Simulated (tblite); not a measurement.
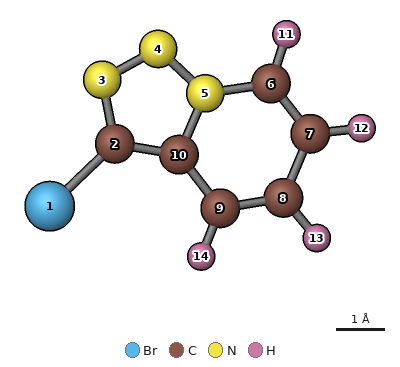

This is the input geometry for a relaxation of C6H4BrN3. Style: ball-and-stick. Shown face on.

These are results of GFN2-xTB geometry optimisation, gas phase (tblite 0.8.0), not measurements.

```xyz
14

Br    3.4406   -1.5722   -0.2890
C     2.1784   -0.1965    0.0206
N     2.5473    1.0632    0.3883
N     1.4272    1.7878    0.5244
N     0.3616    0.9780    0.2833
C    -0.9995    1.2987    0.3056
C    -1.9093    0.3623    0.0158
C    -1.4517   -0.9758   -0.3183
C    -0.1440   -1.3017   -0.3553
C     0.8127   -0.3004   -0.0455
H    -1.2442    2.3171    0.5707
H    -2.9778    0.5667    0.0359
H    -2.2202   -1.7240   -0.5425
H     0.1781   -2.3037   -0.6162
```

### Where does the relaxation end?

The largest move after the best rigid fit is that of N3, 0.073 Å. By element the largest moves are N 0.073 Å, H 0.062 Å, Br 0.061 Å, C 0.043 Å. Some distances before and after: N3–N4 1.341 → 1.288 Å, N5–C6 1.399 → 1.354 Å, C7–C8 1.453 → 1.415 Å, C2–N3 1.363 → 1.330 Å. Bond angles that change, for instance: C6–C7–H12 122.2° → 119.6°, C2–N3–N4 107.5° → 109.8°, C7–C8–H13 117.1° → 119.2°. After 21 geometry steps the energy has fallen by 0.259 eV.

Final geometry:

```xyz
14

Br    3.4511   -1.5142   -0.2745
C     2.1749   -0.1852    0.0325
N     2.4749    1.0631    0.3785
N     1.3940    1.7492    0.5204
N     0.3550    0.9609    0.2688
C    -0.9573    1.2930    0.3074
C    -1.8806    0.3387    0.0168
C    -1.4815   -0.9763   -0.3197
C    -0.1573   -1.3068   -0.3576
C     0.7817   -0.3125   -0.0554
H    -1.1821    2.3132    0.5715
H    -2.9291    0.5859    0.0432
H    -2.2349   -1.7135   -0.5456
H     0.1906   -2.2959   -0.6085
```

After the run, drawn alike:

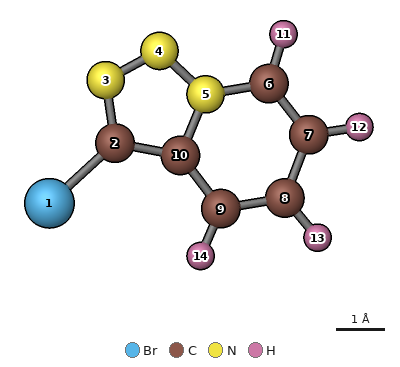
